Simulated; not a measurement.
C$_{2}$H$_{6}$FSi (charge +1): geometry relaxation

- system: C$_{2}$H$_{6}$FSi, charge +1
- method: RKS PBE0-D4/def2-SVP

It belongs to a series of runs on one base structure; here: end point B relaxed.

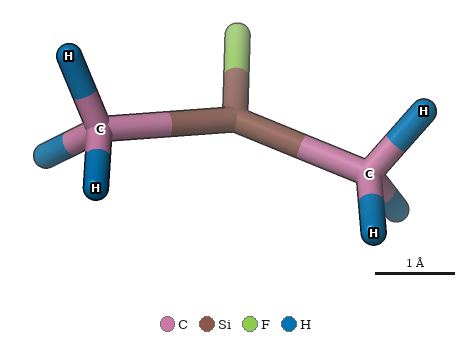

The structure as given in the input (stick view, seen at a tilt). Bond lengths as drawn: C–H 1.09 to 1.10 Å, C–Si 1.86 Å and F–Si 1.58 Å.

### Input file
```yaml
crystal:
  periodic: [false, false, false]
  atoms:
    - { symbol: C, position_ang: [-0.93165, 1.34136, -0.69247] }
    - { symbol: Si, position_ang: [0.10608, -0.16697, -0.34321] }
    - { symbol: C, position_ang: [0.14674, -2.01019, -0.61747] }
    - { symbol: F, position_ang: [1.39755, 0.26668, 0.46571] }
    - { symbol: H, position_ang: [-1.82365, 1.06459, -1.26553] }
    - { symbol: H, position_ang: [-1.2622, 1.86676, 0.2044] }
    - { symbol: H, position_ang: [-0.37258, 2.05289, -1.31076] }
    - { symbol: H, position_ang: [-0.71034, -2.39249, -1.17318] }
    - { symbol: H, position_ang: [0.18469, -2.53714, 0.3425] }
    - { symbol: H, position_ang: [1.05338, -2.29326, -1.16351] }
total_charge: 1
basis:
  gaussian: { orbitals: def2-SVP }
hamiltonian:
  xc: pbe0
  dispersion: d4
relax:
  f_tol: 0.015
  max_steps: 40
output:
  orbitals: {}
```

Run on 1 thread of Arm Neoverse V1, 24 GiB of memory available, shared host.

Launched with:
```bash
dft run input.yaml --threads 1 --pin off --max-ram 2048MiB --backend cpu --events-out ev --progress --plain --runs-dir out
```

### Log
```
The last accepted step is kept in [file] (removed where the run ends without a failure and the disk answers)
Engine: dft, aarch64-unknown-linux-gnu
Functional definition: PBE0
  parameter a = 0.25
  parameter kappa = 0.804
  parameter beta = 0.06672455060314922
  exchange = (1 - a)*pbe_x(kappa = kappa, mu = beta*pi^2/3) + a*exact_x
  correlation = pbe_c(beta = beta)
959 factors; integrals over basis functions are off by at most 3.9e-4 eV
mean field evaluation 1: about -12731.5094 eV, gradient 8.2e1 eV
mean field evaluation 2: about -12722.2777 eV, gradient 1.1e2 eV
mean field evaluation 4: about -12745.3864 eV, gradient 3.2e0 eV
mean field evaluation 8: about -12745.4142 eV, gradient 6.9e-3 eV
mean field -12745.41421540 eV, -468.3853332638 hartree, gradient 3.4e-5 eV, S^2 0.000000; 0 other end points of the search recorded, 0 dependent functions left out
the calculation of the forces begins
reference -12745.41423781 eV, -468.3853340875 hartree; 20, 20 occupied and 70, 70 virtual orbitals, 959 factors
relax step   1: F+E_penalty+E_count = -12745.53320514 eV  Δ(F+E_penalty+E_count) = +0.000e0 eV  max|allowed force component| = 1.212e0 eV/Å  Δτ_max = 0.0000 Å  (24 SCF iters, accepted)
these checks for a lower state are left out or cut short: starts, cluster_reference, orbital_swaps, neighbouring_geometries, increment
959 factors; integrals over basis functions are off by at most 3.7e-4 eV
mean field evaluation 16: about -12745.5500 eV, gradient 3.7e-2 eV
mean field -12745.55445781 eV, -468.3904870773 hartree, gradient 5.0e-5 eV, S^2 0.000000; 0 other end points of the search recorded, 0 dependent functions left out
the calculation of the forces begins
reference -12745.55448005 eV, -468.3904878949 hartree; 20, 20 occupied and 70, 70 virtual orbitals, 959 factors
relax step   2: F+E_penalty+E_count = -12745.67469558 eV  Δ(F+E_penalty+E_count) = -1.415e-1 eV  max|allowed force component| = 5.789e-1 eV/Å  Δτ_max = 0.0988 Å  (23 SCF iters, accepted)
these checks for a lower state are left out or cut short: starts, cluster_reference, orbital_swaps, neighbouring_geometries, increment
959 factors; integrals over basis functions are off by at most 3.5e-4 eV
mean field -12745.57723815 eV, -468.3913242393 hartree, gradient 4.8e-5 eV, S^2 0.000000; 0 other end points of the search recorded, 0 dependent functions left out
the calculation of the forces begins
reference -12745.57726025 eV, -468.3913250517 hartree; 20, 20 occupied and 70, 70 virtual orbitals, 959 factors
relax step   3: F+E_penalty+E_count = -12745.69845004 eV  Δ(F+E_penalty+E_count) = -2.375e-2 eV  max|allowed force component| = 1.509e-1 eV/Å  Δτ_max = 0.0831 Å  (24 SCF iters, accepted)
these checks for a lower state are left out or cut short: starts, cluster_reference, orbital_swaps, neighbouring_geometries, increment
959 factors; integrals over basis functions are off by at most 3.5e-4 eV
mean field -12745.57982367 eV, -468.3914192555 hartree, gradient 4.1e-5 eV, S^2 0.000000; 0 other end points of the search recorded, 0 dependent functions left out
the calculation of the forces begins
reference -12745.57984573 eV, -468.3914200664 hartree; 20, 20 occupied and 70, 70 virtual orbitals, 959 factors
relax step   4: F+E_penalty+E_count = -12745.70116895 eV  Δ(F+E_penalty+E_count) = -2.719e-3 eV  max|allowed force component| = 1.492e-1 eV/Å  Δτ_max = 0.0269 Å  (25 SCF iters, accepted)
these checks for a lower state are left out or cut short: starts, cluster_reference, orbital_swaps, neighbouring_geometries, increment
959 factors; integrals over basis functions are off by at most 3.5e-4 eV
mean field evaluation 32: about -12745.5813 eV, gradient 5.6e-2 eV
mean field -12745.58126894 eV, -468.3914723681 hartree, gradient 4.1e-5 eV, S^2 0.000000; 0 other end points of the search recorded, 0 dependent functions left out
the calculation of the forces begins
reference -12745.58129098 eV, -468.3914731784 hartree; 20, 20 occupied and 70, 70 virtual orbitals, 959 factors
relax step   5: F+E_penalty+E_count = -12745.70261986 eV  Δ(F+E_penalty+E_count) = -1.451e-3 eV  max|allowed force component| = 5.836e-2 eV/Å  Δτ_max = 0.0150 Å  (25 SCF iters, accepted)
these checks for a lower state are left out or cut short: starts, cluster_reference, orbital_swaps, neighbouring_geometries, increment
959 factors; integrals over basis functions are off by at most 3.5e-4 eV
mean field -12745.58151797 eV, -468.3914815199 hartree, gradient 4.0e-5 eV, S^2 0.000000; 0 other end points of the search recorded, 0 dependent functions left out
the calculation of the forces begins
reference -12745.58154001 eV, -468.3914823300 hartree; 20, 20 occupied and 70, 70 virtual orbitals, 959 factors
relax step   6: F+E_penalty+E_count = -12745.70291191 eV  Δ(F+E_penalty+E_count) = -2.920e-4 eV  max|allowed force component| = 2.145e-2 eV/Å  Δτ_max = 0.0147 Å  (25 SCF iters, accepted)
these checks for a lower state are left out or cut short: starts, cluster_reference, orbital_swaps, neighbouring_geometries, increment
959 factors; integrals over basis functions are off by at most 3.5e-4 eV
mean field -12745.58154301 eV, -468.3914824400 hartree, gradient 3.5e-5 eV, S^2 0.000000; 0 other end points of the search recorded, 0 dependent functions left out
the calculation of the forces begins
reference -12745.58156505 eV, -468.3914832501 hartree; 20, 20 occupied and 70, 70 virtual orbitals, 959 factors
relax step   7: F+E_penalty+E_count = -12745.70293648 eV  Δ(F+E_penalty+E_count) = -2.457e-5 eV  max|allowed force component| = 2.604e-3 eV/Å  Δτ_max = 0.0009 Å  (19 SCF iters, accepted)
```

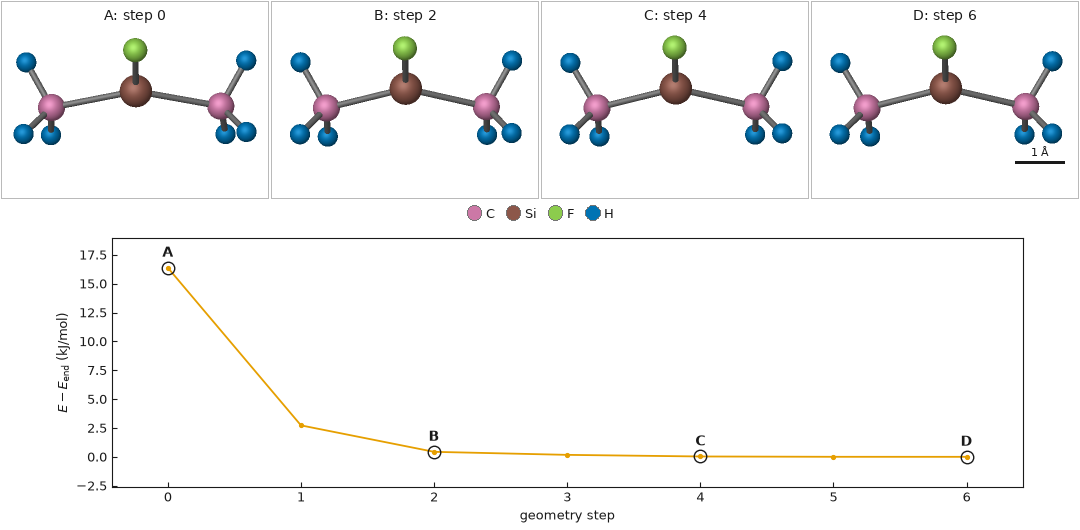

Frames of the relaxation (ball-and-stick view, seen at a tilt) above the curves, on which the letters mark them (the first geometry is step 0 here and step 1 in the log).

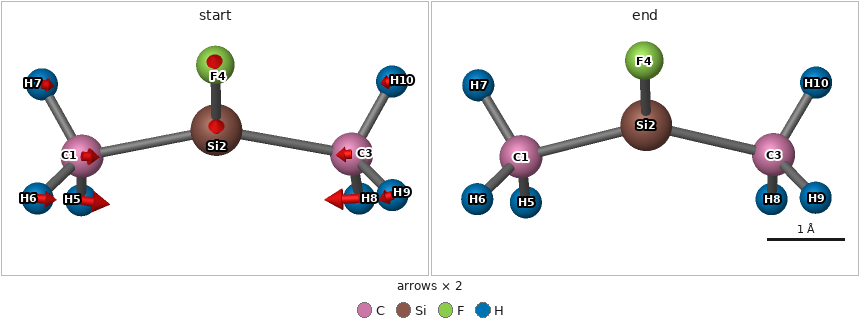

Before (left) and after (right) the relaxation, at one scale (ball-and-stick view, seen at a tilt). The red arrows give the displacements, magnified 2 times. Over 6 geometry steps the energy falls by 16.4 kJ/mol. The largest force component goes from 1.2 to 0.0026 eV/Å. H8 moves most after the best rigid fit: 0.23 Å. Largest moves by element: H 0.23 Å, C 0.12 Å, F 0.11 Å, Si 0.11 Å. Among the contacts that change: C1–Si2 1.864 → 1.811 Å, C1–H6 1.091 → 1.105 Å, C1–H7 1.096 → 1.105 Å, C3–H8 1.091 → 1.100 Å. Among the angles that change: C1–Si2–C3 141.7° → 131.2°, C1–Si2–F4 109.1° → 114.4°, Si2–C1–H6 113.9° → 109.3°. (Atoms are counted from 1 in the order of the input.)

```
959 factors; integrals over basis functions are off by at most 3.5e-4 eV
mean field -12745.58154301 eV, -468.3914824400 hartree, gradient 3.5e-5 eV, S^2 0.000000; 1 other end points of the search recorded, 0 dependent functions left out
the calculation of the forces begins
reference -12745.58156505 eV, -468.3914832501 hartree; 20, 20 occupied and 70, 70 virtual orbitals, 959 factors
Total energy: -12745.70295853 eV, -468.3959443781 hartree
Atom 0 at    -0.918977     1.222602    -0.720633 Å, force    -0.002604     0.000692    -0.000287 eV/Å
Atom 1 at     0.199240    -0.135287    -0.288188 Å, force     0.000929    -0.000074     0.000519 eV/Å
Atom 2 at     0.105230    -1.912637    -0.625112 Å, force    -0.001399    -0.001403    -0.001046 eV/Å
Atom 3 at     1.483360     0.308980     0.525857 Å, force    -0.000358    -0.000026    -0.000214 eV/Å
Atom 4 at    -1.802193     0.870406    -1.273521 Å, force     0.000828    -0.000607     0.000136 eV/Å
Atom 5 at    -1.236498     1.741581     0.202123 Å, force     0.000958     0.000210    -0.000257 eV/Å
Atom 6 at    -0.370118     1.965692    -1.327758 Å, force     0.000371     0.000101     0.000398 eV/Å
Atom 7 at    -0.796974    -2.177829    -1.195628 Å, force     0.000202     0.000758     0.000091 eV/Å
Atom 8 at     0.118252    -2.465388     0.332082 Å, force     0.000681     0.000364    -0.000004 eV/Å
Atom 9 at     1.006699    -2.225890    -1.182743 Å, force     0.000392    -0.000015     0.000665 eV/Å
Dipole moment:    -0.476028    -0.164682    -0.302162 e Å
```

### Trajectory as extended XYZ (Å, eV, eV/Å), 7 frames, from step=1 to step=7
```
10
Properties=species:S:1:pos:R:3:forces:R:3 step=1 energy=-12745.53320
C    -0.9316    1.3414   -0.6925   -0.1191  -1.2115  -0.5744
Si    0.1061   -0.1670   -0.3432    0.0696   0.1054   0.1848
C     0.1467   -2.0102   -0.6175   -0.4927   0.8098  -0.1812
F     1.3976    0.2667    0.4657    0.1678   0.0093   0.0828
H    -1.8236    1.0646   -1.2655   -0.2118  -0.0881  -0.0850
H    -1.2622    1.8668    0.2044    0.1114   0.0221   0.5574
H    -0.3726    2.0529   -1.3108    0.4072   0.1006  -0.0665
H    -0.7103   -2.3925   -1.1732   -0.3347   0.0044  -0.1932
H     0.1847   -2.5371    0.3425    0.0467   0.0883   0.4079
H     1.0534   -2.2933   -1.1635    0.3557   0.1598  -0.1327
10
Properties=species:S:1:pos:R:3:forces:R:3 step=2 energy=-12745.67470
C    -0.9369    1.2757   -0.7143    0.1052  -0.5789  -0.1080
Si    0.1452   -0.1535   -0.3090   -0.1171  -0.0129  -0.1228
C     0.1175   -1.9623   -0.6259   -0.1805   0.4984   0.0016
F     1.4440    0.2825    0.4906   -0.0309   0.0004   0.0041
H    -1.8352    0.9895   -1.2827    0.0319  -0.0587   0.0367
H    -1.2357    1.7812    0.2175    0.0395   0.0744   0.0914
H    -0.3430    1.9850   -1.3159    0.0570   0.0830   0.0382
H    -0.7597   -2.3087   -1.1903   -0.0402   0.0762  -0.0056
H     0.1540   -2.4731    0.3510    0.0503  -0.0549   0.0562
H     1.0378   -2.2242   -1.1745    0.0848  -0.0270   0.0082
10
Properties=species:S:1:pos:R:3:forces:R:3 step=3 energy=-12745.69845
C    -0.9276    1.2356   -0.7218    0.0475  -0.0654  -0.0568
Si    0.1748   -0.1431   -0.3146    0.0384  -0.0014   0.1509
C     0.1053   -1.9263   -0.6273   -0.0186   0.0634  -0.0416
F     1.4578    0.2942    0.5093   -0.0317   0.0039  -0.0471
H    -1.8209    0.9167   -1.2798    0.0266   0.0177   0.0114
H    -1.2228    1.7394    0.2167   -0.0051   0.0246  -0.0217
H    -0.3483    1.9676   -1.3155   -0.0698   0.0312   0.0142
H    -0.7873   -2.2304   -1.1948    0.0421   0.0094   0.0151
H     0.1336   -2.4486    0.3471    0.0042  -0.0233  -0.0296
H     1.0235   -2.2129   -1.1730   -0.0336  -0.0599   0.0051
10
Properties=species:S:1:pos:R:3:forces:R:3 step=4 energy=-12745.70117
C    -0.9234    1.2264   -0.7225   -0.0110   0.0405   0.0423
Si    0.1776   -0.1418   -0.2879    0.1492   0.0327  -0.0408
C     0.1039   -1.9176   -0.6265   -0.0053  -0.0422   0.0409
F     1.4713    0.3021    0.5148   -0.0627  -0.0113  -0.0048
H    -1.8128    0.8946   -1.2777    0.0013   0.0009   0.0072
H    -1.2263    1.7448    0.2062   -0.0264   0.0093  -0.0310
H    -0.3560    1.9628   -1.3221   -0.0187  -0.0157   0.0042
H    -0.7925   -2.2050   -1.1957    0.0098   0.0045   0.0130
H     0.1313   -2.4606    0.3369   -0.0146  -0.0219  -0.0339
H     1.0150   -2.2137   -1.1792   -0.0215   0.0032   0.0028
10
Properties=species:S:1:pos:R:3:forces:R:3 step=5 energy=-12745.70262
C    -0.9211    1.2239   -0.7220    0.0023   0.0515   0.0213
Si    0.1915   -0.1377   -0.2913    0.0584   0.0143   0.0209
C     0.1043   -1.9149   -0.6255    0.0227  -0.0395   0.0168
F     1.4783    0.3063    0.5215   -0.0436  -0.0112  -0.0229
H    -1.8077    0.8837   -1.2761   -0.0011  -0.0117  -0.0034
H    -1.2322    1.7428    0.2037   -0.0055  -0.0118  -0.0116
H    -0.3652    1.9672   -1.3231   -0.0071  -0.0129  -0.0043
H    -0.7946   -2.1922   -1.1952   -0.0045   0.0094  -0.0011
H     0.1244   -2.4642    0.3342   -0.0091   0.0071  -0.0133
H     1.0102   -2.2228   -1.1797   -0.0125   0.0049  -0.0024
10
Properties=species:S:1:pos:R:3:forces:R:3 step=6 energy=-12745.70291
C    -0.9195    1.2230   -0.7209    0.0186  -0.0160   0.0059
Si    0.1989   -0.1354   -0.2883   -0.0209  -0.0057  -0.0135
C     0.1050   -1.9132   -0.6252    0.0055   0.0215   0.0048
F     1.4826    0.3089    0.5254    0.0170   0.0053   0.0108
H    -1.8021    0.8703   -1.2739   -0.0074   0.0024  -0.0031
H    -1.2359    1.7411    0.2025   -0.0059   0.0050   0.0025
H    -0.3694    1.9656   -1.3273   -0.0019   0.0041  -0.0035
H    -0.7973   -2.1778   -1.1955   -0.0045  -0.0060  -0.0031
H     0.1189   -2.4649    0.3324   -0.0021  -0.0059   0.0026
H     1.0068   -2.2252   -1.1826    0.0016  -0.0047  -0.0034
10
Properties=species:S:1:pos:R:3:forces:R:3 step=7 energy=-12745.70294
C    -0.9190    1.2226   -0.7206   -0.0026   0.0007  -0.0003
Si    0.1992   -0.1353   -0.2882    0.0009  -0.0001   0.0005
C     0.1052   -1.9126   -0.6251   -0.0014  -0.0014  -0.0010
F     1.4834    0.3090    0.5259   -0.0004   0.0000  -0.0002
H    -1.8022    0.8704   -1.2735    0.0008  -0.0006   0.0001
H    -1.2365    1.7416    0.2021    0.0010   0.0002  -0.0003
H    -0.3701    1.9657   -1.3278    0.0004   0.0001   0.0004
H    -0.7970   -2.1778   -1.1956    0.0002   0.0008   0.0001
H     0.1183   -2.4654    0.3321    0.0007   0.0004   0.0000
H     1.0067   -2.2259   -1.1827    0.0004   0.0000   0.0007
```

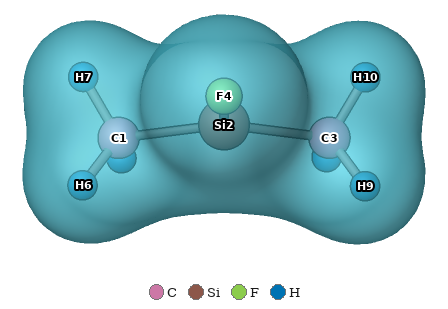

Isosurface of the total electron density at 0.05 e/Å³ (cyan), seen from the side. At this value the surface is in one piece. On the grid the lowest density along these lines, outside the cores, is 0.94 e/Å³ (Si–F, 1.58 Å), 0.92 e/Å³ (C–Si, 1.81 Å) and 1.8 e/Å³ (C–H, 1.10 Å).

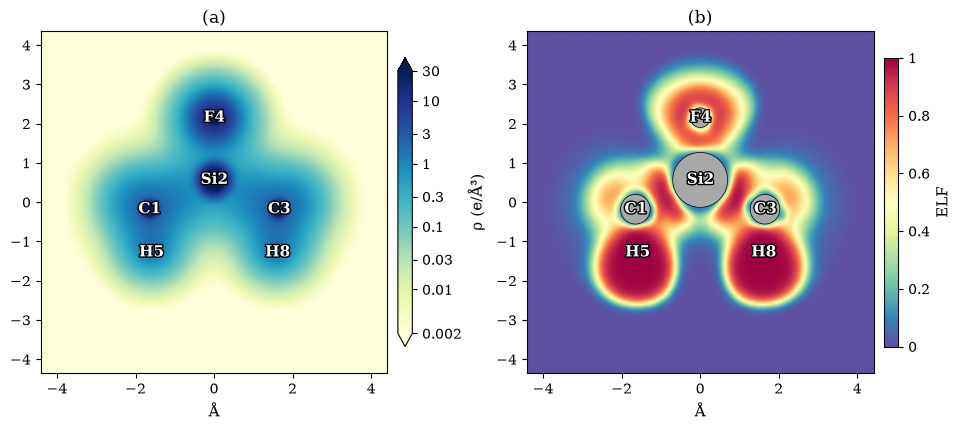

(a) total electron density; (b) ELF on the plane of atoms Si2, C3 and H8. Grey discs, where drawn, cover atomic cores. The section cuts through C, Si, F and H sites. C–Si (1.81 Å): ρ at the midpoint is about 1.1 e/Å³; the ELF peaks at about 0.95 between the atoms, which marks a covalent bond.

### Summary

```json
{"quantity": "outcome", "value": "converged"}
{"quantity": "total energy", "value": "−12745.7030 eV"}
{"quantity": "mean-field energy", "value": "−12745.5816 eV"}
{"quantity": "largest force (length of the vector) at the end", "value": "0.003 eV/Å"}
{"quantity": "wall time", "value": "25 s"}
{"quantity": "peak memory", "value": "0.17 GiB"}
```
